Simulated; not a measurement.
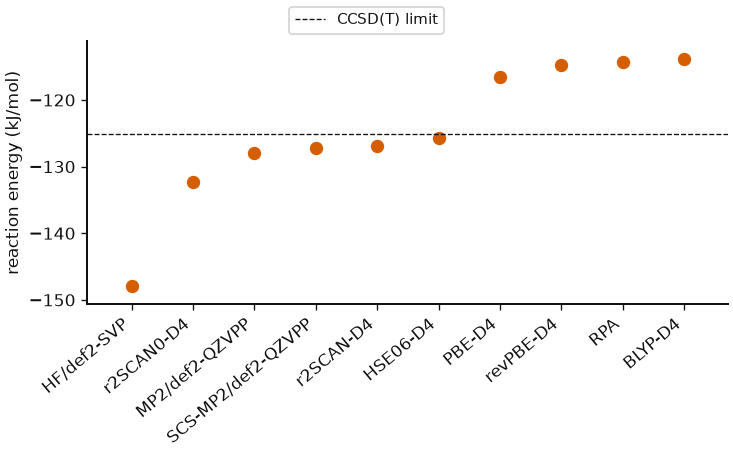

Electronic reaction energy of CH₃LiS ([Li][S]C) + HI (I) → LiI ([Li][I]) + CH₄S (CS) (SMILES in brackets) at several levels (functionals in def2-TZVPP unless a basis is named), isolated molecules at PBE0-D4 triple-zeta geometries, minima by their frequencies, no zero-point or thermal terms. The line is frozen-core CCSD(T) at the basis limit (MP2 extrapolated from triple and quadruple zeta, plus CCSD(T) less MP2 in a smaller set). RPA holds a correlation term that converges slowly with the basis, so part of the distance to the limit is basis error. The distance of HF/def2-SVP, MP2/def2-QZVPP and SCS-MP2/def2-QZVPP to the limit includes basis error. Core potentials past Kr.

**What do zero-point energy and temperature add?**

Zero-point change 8.6 kJ/mol; at 298.15 K and 1 bar the CCSD(T) limit plus thermal terms gives an enthalpy of reaction of −119.0 and a free energy of −114.7 kJ/mol (harmonic PBE0-D4 modes, ideal gas).

**What range do the values span, the line included?**

From −147.9 kJ/mol (HF/def2-SVP) to −113.9 kJ/mol (BLYP-D4).

Known limits of this run: outer-core shells are correlated without core-valence functions, which makes the correlated values less sure; spin-orbit coupling is left out, and with I it can shift these values.
